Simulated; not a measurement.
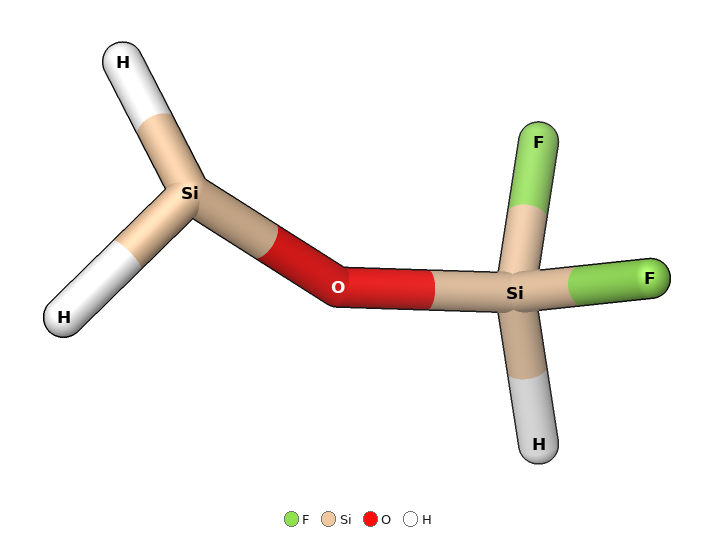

The structure as it stands in the input.

Input:

```yaml
crystal:
  periodic: [false, false, false]
  atoms:
    - {symbol: F, position_ang: [-0.116614, -0.408052, 2.158632]}
    - {symbol: Si, position_ang: [0.851291, 0.117096, 1.023496]}
    - {symbol: F, position_ang: [2.027094, -0.932721, 0.905266]}
    - {symbol: O, position_ang: [0.064043, 0.211120, -0.369584]}
    - {symbol: Si, position_ang: [-0.912969, -0.413678, -1.540273]}
    - {symbol: H, position_ang: [1.395466, 1.420729, 1.407235]}
    - {symbol: H, position_ang: [-0.937877, 0.564136, -2.661895]}
    - {symbol: H, position_ang: [-2.278338, -0.615829, -0.978677]}
basis:
  gaussian: {orbitals: "6-31G*"}
magnetization: {spin_polarized: true, initial_magnetization: 1}
hamiltonian: {xc: {name: BLYP}}
md: {timestep: 1 fs, n_steps: 50, ensemble: nvt_langevin, temperature: 1000, initial_velocities: maxwell_boltzmann, friction: 0.01, seed: 497}
```

Command:

```sh
dft run in.yaml --threads 4 --pin off --events-out ev --progress --plain --max-ram 10444MiB
```

What the program printed (its end):

```
mean field -23286.30914097 eV, -855.7560769036 hartree, gradient 2.0e-5 eV, S^2 0.750903; 1 other end points of the search recorded, 0 dependent functions left out
the calculation of the forces begins
reference -23286.30948880 eV, -855.7560896861 hartree; 29, 28 occupied and 60, 61 virtual orbitals, 931 factors
md step    50: t =    50.00 fs  T =   751.9 K  F+E_penalty+E_count = -23286.30914097 eV  E_kin = 0.777482 eV  (29 SCF iters)
Total energy: -23286.30948880 eV, -855.7560896861 hartree
Atom 0 at    -0.165516    -0.665960     2.168816 Å, force    -0.740819    -0.100817     0.339373 eV/Å
Atom 1 at     0.833258    -0.103103     1.058803 Å, force    -0.866451    -0.048008    -1.401919 eV/Å
Atom 2 at     1.696634    -1.367244     0.632927 Å, force     0.853068    -0.769674    -0.111243 eV/Å
Atom 3 at     0.115546     0.407194    -0.360770 Å, force    -0.269236    -0.481439     0.757386 eV/Å
Atom 4 at    -0.993580    -0.247341    -1.523050 Å, force     2.104695    -1.018731     1.814616 eV/Å
Atom 5 at     1.602555     0.910949     1.711110 Å, force     0.612000     0.835344     0.162739 eV/Å
Atom 6 at    -0.214145    -0.284774    -2.727866 Å, force     0.536665    -0.250190    -1.253004 eV/Å
Atom 7 at    -1.925856     0.763360    -1.570910 Å, force    -2.229921     1.833515    -0.307946 eV/Å
Dipole moment:    -0.128962     0.146637    -0.185594 e Å
```

The run converged.

Run time: the run behind this (8 atoms in its input) needed 72 s (wall time) on 4 threads of Arm Neoverse V1. The host was shared, and the program was a development build.
